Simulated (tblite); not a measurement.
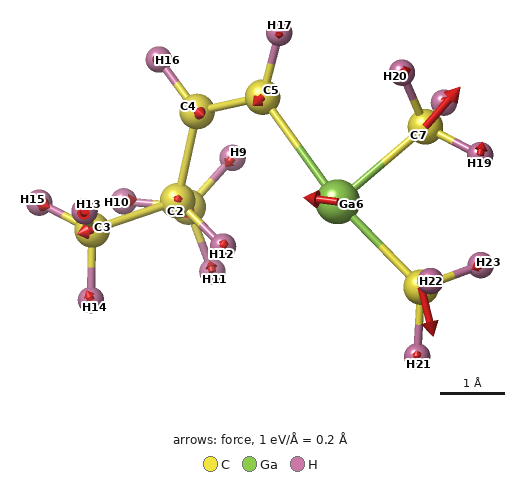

Starting geometry of C₇H₁₅Ga with the computed forces as red arrows. Style: ball-and-stick. Shown at a tilt.

The calculation used tblite, GFN2-xTB geometry optimisation, gas phase. 

**Is this structure relaxed? If not, where do the atoms go?**

It isn't relaxed: the largest force vector, on a C atom, is 4.32 eV/Å. The final displacements have little in common with the starting forces (cosine between the two patterns 0.24). The largest move after the best rigid fit is that of an H atom, 1.84 Å. Largest moves by element: H 1.84 Å, C 0.92 Å, Ga 0.76 Å. Among the contacts that change: C–Ga 1.833 → 2.048 Å, C–Ga 1.928 → 2.051 Å, C–Ga 2.140 → 2.032 Å, C–H 1.126 → 1.088 Å. Bond angles that change, for instance: C–Ga–C 169.6° → 127.1°, C–Ga–C 85.4° → 118.4°, C–Ga–C 86.6° → 114.3°. Among other motions, groups turn about C–C by about 35°. After 151 geometry steps the energy has fallen by 273.4 kJ/mol.

Run time: the GFN2-xTB geometry optimisation behind this (23 atoms in its input) took 4.3 s of wall time on one thread of Intel Xeon at 2.5 GHz, with a peak memory of 0.18 GiB. The host was shared with other jobs, which can slow a run.
